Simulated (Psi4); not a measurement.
# Single-point calculation of CH3ClZn

- system: CH3ClZn
- method: B3LYP/def2-SVP, RKS (Psi4 1.11)

The geometry comes from this level: PBE0-D4/def2-TZVP.

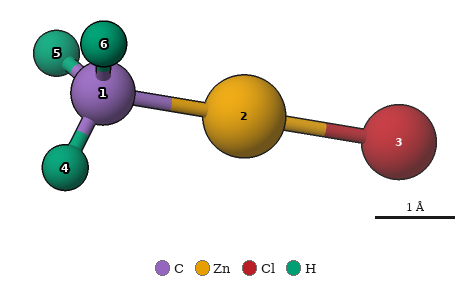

The structure (ball-and-stick view, seen at a tilt; atoms are numbered from 1 in the order of the input). Sticks mark near contacts. Bond lengths as drawn: Cl–Zn 2.11 Å, C–H 1.09 Å and C–Zn 1.92 Å.

**The input (input.inp)**
```
memory 1600 MB

molecule system {
  C     -0.475100     0.477300    -0.425100
  Zn     0.680100    -0.692100     0.575800
  Cl     1.945900    -1.973100     1.671100
  H     -1.363700    -0.061200    -0.758700
  H      0.045700     0.865500    -1.302100
  H     -0.790600     1.319600     0.192800
  units angstrom
  symmetry c1
}

set basis def2-SVP
set reference rks
set scf_type df
set orbital_optimizer_package ooo

energy("b3lyp")
```

Machine: 1 thread of Intel Xeon (Sapphire Rapids), 16 GiB of memory available, shared host.

Launched with:
```bash
psi4 -i input.inp -o input.out -n 1
```

**Log**
```
Psi4 1.11 release

   => Loading Basis Set <=

    Name: DEF2-SVP
    Role: ORBITAL
    Keyword: BASIS

         ---------------------------------------------------------
                                   SCF
                              RKS Reference
                        1 Threads,   1525 MiB Core
         ---------------------------------------------------------

  ==> Geometry <==

    Molecular point group: c1
    Full point group: C1

    Geometry (in Angstrom), charge = 0, multiplicity = 1:

       Center              X                  Y                   Z               Mass
    ------------   -----------------  -----------------  -----------------  -----------------
         C           -1.385356865930     1.402272992549    -1.199870837225    12.000000000000
         ZN          -0.230156865930     0.232872992549    -0.198970837225    63.929142010000
         CL           1.035643134070    -1.048127007451     0.896329162775    34.968852682000
         H           -2.273956865930     0.863772992549    -1.533470837225     1.007825032230
         H           -0.864556865930     1.790472992549    -2.076870837225     1.007825032230
         H           -1.700856865930     2.244572992549    -0.581970837225     1.007825032230

  Running in c1 symmetry.

  Rotational constants: A =      5.32630  B =      0.08399  C =      0.08399 [cm^-1]
  Rotational constants: A = 159678.36169  B =   2517.83117  C =   2517.83026 [MHz]
  Nuclear repulsion =  225.391537241321629

  Charge       = 0
  Multiplicity = 1
  Electrons    = 56
  Nalpha       = 28
  Nbeta        = 28

  ==> Algorithm <==

  SCF Algorithm Type is DF.
  DIIS enabled.
  MOM disabled.
  Fractional occupation disabled.
  Guess Type is SAD.
  Energy threshold   = 1.00e-06
  Density threshold  = 1.00e-06
  Integral threshold = 1.00e-12

  ==> Primary Basis <==

  Basis Set: DEF2-SVP
    Blend: DEF2-SVP
    Number of shells: 34
    Number of basis functions: 78
    Number of Cartesian functions: 85
    Spherical Harmonics?: true
    Max angular momentum: 3

  ==> DFT Potential <==

   => LibXC <=

    Version 7.1.2

   => Composite Functional: B3LYP <=

    B3LYP Hyb-GGA Exchange-Correlation Functional

    Deriv               =              1
    GGA                 =           TRUE
    Meta                =          FALSE

    Exchange Hybrid     =           TRUE
    MP2 Hybrid          =          FALSE

   => Exchange Functionals <=

    0.0800   Slater exchange
    0.7200         Becke 88

   => Exact (HF) Exchange <=

    0.2000               HF

   => Correlation Functionals <=

    0.1900   Vosko, Wilk & Nusair (VWN5_RPA)
    0.8100   Lee, Yang & Parr

   => LibXC Density Thresholds  <==

    XC_HYB_GGA_XC_B3LYP:  1.00E-15

   => Molecular Quadrature <=

    Radial Scheme          =       TREUTLER
    Pruning Scheme         =           NONE
    Nuclear Scheme         =       TREUTLER

    Blocking Scheme        =         OCTREE
    BS radius alpha        =              1
    Pruning alpha          =              1
    Radial Points          =             75
    Spherical Points       =            302
    Total Points           =         130329
    Total Blocks           =           1042
    Max Points             =            256
    Max Functions          =             76
    Weights Tolerance      =       1.00E-15

   => Loading Basis Set <=

    Name: (DEF2-SVP AUX)
    Role: JKFIT
    Keyword: DF_BASIS_SCF

  ==> Integral Setup <==

  DFHelper Memory: AOs need 0.026 GiB; user supplied 0.926 GiB.
  SCF_SUBTYPE=INCORE selected. In-core MEM_DF algorithm will be used.
  Using in-core AOs.

  ==> MemDFJK: Density-Fitted J/K Matrices <==

    J tasked:                   Yes
    K tasked:                   Yes
    wK tasked:                   No
    Memory [MiB]:               948
    Algorithm:                 Core
    Schwarz Cutoff:           1E-12
    Mask sparsity (%):       4.2406
    Fitting Condition:        1E-10

   => Auxiliary Basis Set <=

  Basis Set: (DEF2-SVP AUX)
    Blend: DEF2-UNIVERSAL-JKFIT
    Number of shells: 139
    Number of basis functions: 521
    Number of Cartesian functions: 681
    Spherical Harmonics?: true
    Max angular momentum: 6

  Cached 100.0% of DFT collocation blocks in 0.192 [GiB].

  Minimum eigenvalue in the overlap matrix is 1.0580098305E-02.
  Reciprocal condition number of the overlap matrix is 2.1135819094E-03.
    Using symmetric orthogonalization.

  ==> Pre-Iterations <==

  SCF Guess: Superposition of Atomic Densities via on-the-fly atomic UHF (no occupation information).

   -------------------------
    Irrep   Nso     Nmo
   -------------------------
     A         78      78
   -------------------------
    Total      78      78
   -------------------------

  ==> Iterations <==

                           Total Energy        Delta E     RMS |[F,P]|

   @DF-RKS iter SAD: -2275.92461310272029   -2.27592e+03   0.00000e+00
   @DF-RKS iter   1: -2277.15361720642159   -2.27715e+03   2.99263e-02 ODA
   @DF-RKS iter   2: -2277.51081818624607   -3.57201e-01   2.05636e-02 ADIIS+DIIS
   @DF-RKS iter   3: -2278.23961961657824   -7.28801e-01   1.51354e-02 EDIIS+DIIS
   @DF-RKS iter   4: -2278.31645070424656   -7.68311e-02   1.97532e-02 ADIIS+DIIS
   @DF-RKS iter   5: -2279.08745753633684   -7.71007e-01   5.88142e-03 ADIIS+DIIS
   @DF-RKS iter   6: -2279.17663751695591   -8.91800e-02   2.52830e-03 ADIIS+DIIS
   @DF-RKS iter   7: -2279.19140489924121   -1.47674e-02   6.53622e-04 ADIIS+DIIS
   @DF-RKS iter   8: -2279.19215667646449   -7.51777e-04   1.00075e-04 ADIIS+DIIS
   @DF-RKS iter   9: -2279.19218936634888   -3.26899e-05   3.40742e-05 DIIS
   @DF-RKS iter  10: -2279.19219327939345   -3.91304e-06   7.70086e-06 DIIS
   @DF-RKS iter  11: -2279.19219349900959   -2.19616e-07   2.02224e-06 DIIS
   @DF-RKS iter  12: -2279.19219350960930   -1.05997e-08   5.62762e-07 Converged
  Energy and wave function converged.

  ==> Post-Iterations <==

   Electrons on quadrature grid:
      Ntotal   =   56.0000045533 ; deviation = 4.553e-06

    Orbital Energies [Eh]
    ---------------------

    Doubly Occupied:

       1A   -347.300000     2A   -101.455349     3A    -42.260271
       4A    -37.253145     5A    -37.253145     6A    -37.251820
       7A    -10.179956     8A     -9.410209     9A     -7.176084
      10A     -7.170798    11A     -7.170798    12A     -4.847700
      13A     -3.239956    14A     -3.239956    15A     -3.238766
      16A     -0.771793    17A     -0.681642    18A     -0.521016
      19A     -0.520718    20A     -0.520717    21A     -0.515474
      22A     -0.515469    23A     -0.400276    24A     -0.400251
      25A     -0.355630    26A     -0.297247    27A     -0.289764
      28A     -0.289763

    Virtual:

      29A     -0.019814    30A      0.043259    31A      0.043267
      32A      0.088344    33A      0.124172    34A      0.134464
      35A      0.134486    36A      0.360290    37A      0.453432
      38A      0.453472    39A      0.488673    40A      0.592677
      41A      0.673064    42A      0.673111    43A      0.674868
      44A      0.758612    45A      0.793691    46A      0.793700
      47A      0.815565    48A      0.815574    49A      0.894063
      50A      0.914969    51A      0.914978    52A      1.143130
      53A      1.143144    54A      1.194216    55A      1.300201
      56A      1.300211    57A      1.440190    58A      1.440222
      59A      1.529990    60A      1.591499    61A      1.766340
      62A      1.766390    63A      1.969489    64A      1.969629
      65A      2.005815    66A      2.280693    67A      2.430607
      68A      2.430621    69A      2.700456    70A      2.910303
      71A      2.910368    72A      6.496144    73A      6.496149
      74A      6.498050    75A      6.498065    76A      6.501038
      77A      6.501038    78A      6.516140

    Final Occupation by Irrep:
              A
    DOCC [    28 ]
    NA   [    28 ]
    NB   [    28 ]

  @DF-RKS Final Energy: -2279.19219350960839

   => Energetics <=

    Nuclear Repulsion Energy =            225.3915372413216289
    One-Electron Energy =               -3619.8262840638308262
    Two-Electron Energy =                1200.6085386902618666
    DFT Exchange-Correlation Energy =     -85.3659853773609996
    Empirical Dispersion Energy =           0.0000000000000000
    VV10 Nonlocal Energy =                  0.0000000000000000
    Total Energy =                      -2279.1921935096083871

Computation Completed

Properties will be evaluated at   0.000000,   0.000000,   0.000000 [a0]

Properties computed using the SCF density matrix

 Multipole Moments:

 ------------------------------------------------------------------------------------
     Multipole            Electronic (a.u.)      Nuclear  (a.u.)        Total (a.u.)
 ------------------------------------------------------------------------------------

 L = 1.  Multiply by 2.5417464519 to convert [e a0] to [Debye]
 Dipole X            :          4.0671571           -4.6303666           -0.5632095
 Dipole Y            :         -4.1175062            4.6874422            0.5699360
 Dipole Z            :          3.5249071           -4.0120150           -0.4871078
 Magnitude           :                                                    0.9377132

 ------------------------------------------------------------------------------------

	total time  =          4 seconds =       0.07 minutes

    Psi4 run time: 0:00:04.36
```

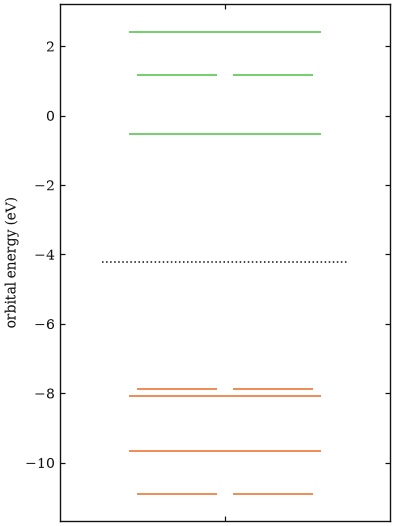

Orbital energies near the frontier; the dotted line parts filled from empty levels, and levels within 0.02 eV of each other stand side by side. Highest filled −7.88 eV, lowest empty −0.54 eV, 7.34 eV apart.

**Summary**

| quantity | value |
| --- | --- |
| outcome | converged |
| total energy | −2279.192194 hartree |
| basis functions | 78 |
| HOMO | −7.88 eV |
| LUMO | −0.54 eV |
| dipole moment | 2.38 D |
| wall time | 5.4 s |
| peak memory | 0.44 GiB |
